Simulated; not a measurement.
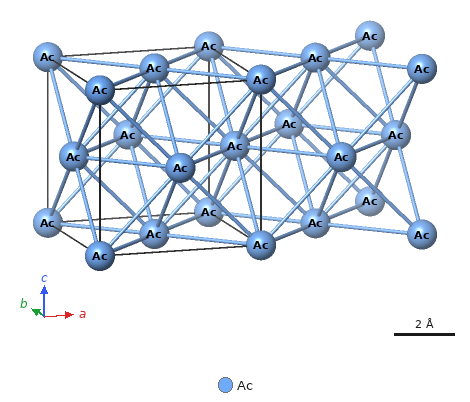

The structure (ball-and-stick view of the cell 4 times as large as that of the calculation, set on its symmetry axes, repeated 2 × 1 × 1, seen slightly off an axis). Near neighbours in the crystal (not all of them lie inside the picture): Ac has 12 Ac at 4.01 Å.

Ac: single-point calculation

System: Ac (1 atom in the cell).
Method: DFT, PBE, plane waves, PAW, no spin polarisation.

The input:
```yaml
crystal:
  lattice:
    - [0.0, 2.8345137147, 2.8345137147]
    - [2.8345137147, 0.0, 2.8345137147]
    - [2.8345137147, 2.8345137147, 0.0]
  atoms:
    - { symbol: Ac, position: [0.0, 0.0, 0.0] }
basis:
  ecutwfc: 600
  ecutrho_ratio: 5
kpoints:
  mp_grid: { grid: [14, 14, 14], shift: [0.5, 0.5, 0.5] }
hamiltonian:
  xc: pbe
scf:
  occupations: { method: gaussian, width: 0.05 }
output:
  forces: true
  stress: true
accuracy: low
```

Run on 8 threads of Intel Xeon (Granite Rapids), 64 GiB of memory available, shared host.

Command:
```bash
dft run input.yaml --threads 8 --pin off --max-ram 12288MiB --backend cpu --events-out ev --progress --plain --runs-dir out
```

What the program printed:
```
Warning: crystal.symmetry: narrowed to the stabiliser of the k-point mesh — unitary ops 48 → 12; excluded 36 operations that carry a point of the 14×14×14 mesh (shift [0.5, 0.5, 0.5]) off the mesh (the run samples exactly the mesh kpoints.mp_grid names, as under crystal.symmetry.detect: false, and its converged state has the mesh's symmetry, not the crystal's; ε∞, the Born charges and the force constants of a linear response (`dielectric:` by the response, `phonons.method: dfpt`) are averaged over those of the crystal's operations that the state keeps within a tolerance, where `mesh_tensors`, `unaveraged_element` or `gamma_mean_max_change_ev_ang2` stands beside them; a row that `dielectric.field_direction` solves alone is averaged likewise, with nothing beside; a Γ-centred mesh of equal divisions is mapped onto itself by every operation and keeps the whole group, as does a half-shifted one under kpoints.further_shifts: images)
Engine: dft, x86_64-unknown-linux-gnu
Pseudopotentials: kind: paw
Pseudopotential: Ac, paw, valence charge 21, recommended cutoff 590 eV (normal), Ac.paw
Functional definition: PBE
  parameter kappa = 0.804
  parameter beta = 0.06672455060314922
  exchange = pbe_x(kappa = kappa, mu = beta*pi^2/3)
  correlation = pbe_c(beta = beta)
Crystal: 1 atoms, lattice volume = 45.548 Å³
Basis set: ecut = 600 eV, 1471 PW (Γ), exchange–correlation on 72×72×72 points (8 copies of the dense FFT grid, shifted against one another)
Bands: 15, of which v1, the nominal top of the filled ones, is band 11 counted from 1 (10 counted from 0)
Symmetry: 12 space group operations
k-points: 280 of 2744
Non-local potential: Ac, projectors of the file, l = 0: 3, l = 1: 3, l = 2: 3, l = 3: 3
PAW form: soft (Blöchl's): semilocal exchange-correlation on the pseudo side does not see the compensation charge
PAW one-centre angular grid: Ac, 590 points (default); XC on 64 Gauss nodes
Initial density: superposition of atomic densities (chi_scale 0.1, normalization cell)
Initial wavefunctions: pseudopotential atomic-orbital guess
Functional: x = pbe(κ = 0.804, μ = 0.2195149727645171), c = pbe(β = 0.06672455060314922)
SCF iter   1: F=—  HF=-16034.599276 eV  |F-HF|=—  |Δ(HF+E_count)|=         —  Δρ=8.17e-3  dr2=4.94e-2  ethr=3.10e-3  ⟨swp⟩=8.6  Hψ=29572  notcnv=0
preconditioner: auto → Kerker (q_TF=auto, 2.398 Å⁻¹)  [metal: Δε(μ)=0.011 eV  Ē_g=12.948 eV  σ=0.050 eV  W_gap=0.13  n_scr=14 (ndim 8)  ℏωp=16.5 eV  f_vac=0.000  D(μ)=2.08/eV (n_scr^D=14)]
SCF iter   2: F=—  HF=-16034.589509 eV  |F-HF|=—  |Δ(HF+E_count)|=   9.77e-3  Δρ=5.26e-3  dr2=2.19e-2  ethr=2.35e-4  ⟨swp⟩=3.0  Hψ=8192  notcnv=0  defer=100
SCF iter   3: F=—  HF=-16034.582814 eV  |F-HF|=—  |Δ(HF+E_count)|=   6.70e-3  Δρ=1.09e-3  dr2=4.73e-4  ethr=1.04e-4  ⟨swp⟩=3.1  Hψ=7720  notcnv=0  defer=100
SCF iter   4: F=—  HF=-16034.582829 eV  |F-HF|=—  |Δ(HF+E_count)|=   1.49e-5  Δρ=2.30e-4  dr2=1.64e-5  ethr=2.25e-6  ⟨swp⟩=2.1  Hψ=6845  notcnv=0  defer=100
SCF iter   5: F=—  HF=-16034.582830 eV  |F-HF|=—  |Δ(HF+E_count)|=   1.92e-6  Δρ=3.08e-5  dr2=3.43e-7  ethr=7.80e-8  ⟨swp⟩=2.3  Hψ=5359  notcnv=0  defer=100
SCF iter   6: F=-16034.582830 eV  HF=-16034.582830 eV  |F-HF|=2.32e-9  |Δ(HF+E_count)|=   5.08e-8  Δρ=7.06e-6  dr2=3.34e-8  ethr=4.76e-10  ⟨swp⟩=5.9  Hψ=16038  notcnv=0
SCF 1 converged in 6 iterations: F = -16034.582830 eV  dr2 = 3.34e-8
  greatest PAW one-centre occupation: 0.994 electrons in one spin orbital (limit 2), on the Ac atom at site 0 (counted from 0), in its partial waves of l = 2
SCF converged after 6 iterations
Free energy (F): -16034.582830 eV
Harris-Foulkes:  -16034.582830 eV  (|F-HF|=2.32e-9)
Internal energy: -16034.580249 eV  (E = F + TS)
E sigma→0 (E₀):  -16034.581540 eV
Entropy (-TS):   -0.002581 eV (-2.581 meV/atom)
Fermi energy:    12.459171 eV
--- Per-component energies (eV) ---
  E_band       = -651.853922
  E_kinetic    = 394.913240
  E_local      = -3429.325741  (includes V_loc(G=0)·N_el)
  E_nonlocal   = 630.601799
  E_hartree    = 1205.109937
  E_xc         = -617.021640
  E_vxc        = -221.337631  (∫ρ·V_xc dr)
  E_paw        = -11650.958534  (= ΣΔE_a)
  E_vpaw       = -436.926477  (= ΣTr[D̂ρ^β])
  E_aug_tail   = 0.000708  (compensation charges beyond the density's cutoff)
  E_ewald      = -2567.900020
  E_smearing   = -0.002581  (= −TS)
  E_closure    = -0.000000  (closes the sum)
  Σ components = -16034.582830   (vs F -16034.582830, Δ=0.00e0)
--- Forces (eV/Å), atoms counted from 1 ---
  atom   1  Ac    -0.00000000     0.00000000     0.00000000
  max |Σ_I F_I| component: 1.07e-31 eV/Å
--- Stress (GPa, compression-positive) ---
        0.008185      -0.003078      -0.003078
       -0.003078       0.008185      -0.003078
       -0.003078      -0.003078       0.008185
  P = ⅓ Tr σ = 0.0082 GPa (0.082 kbar)
```

Results in brief:

```json
{"quantity": "outcome", "value": "converged"}
{"quantity": "space group (tolerance 0.01 Å)", "value": "Fm-3m (225)"}
{"quantity": "electrons treated", "value": "21"}
{"quantity": "free energy", "value": "−16034.5828 eV"}
{"quantity": "Fermi energy", "value": "12.459 eV"}
{"quantity": "pressure", "value": "0.01 GPa"}
{"quantity": "largest force (length of the vector)", "value": "under 0.001 eV/Å"}
{"quantity": "wall time", "value": "1.1 s (CPU time 7.7 s)"}
{"quantity": "peak memory", "value": "0.72 GiB"}
```

Settings chosen away from the usual ones: accuracy = "low", kpoints.mp_grid.shift = [0.5, 0.5, 0.5]. These settings are looser than, or depart from, a standard set-up, so the numbers are not reference values for this system. Warnings of the run: the k-point mesh lowers the symmetry that the run can use. The input asks for low accuracy. Spin–orbit coupling is left out, which matters for Ac.
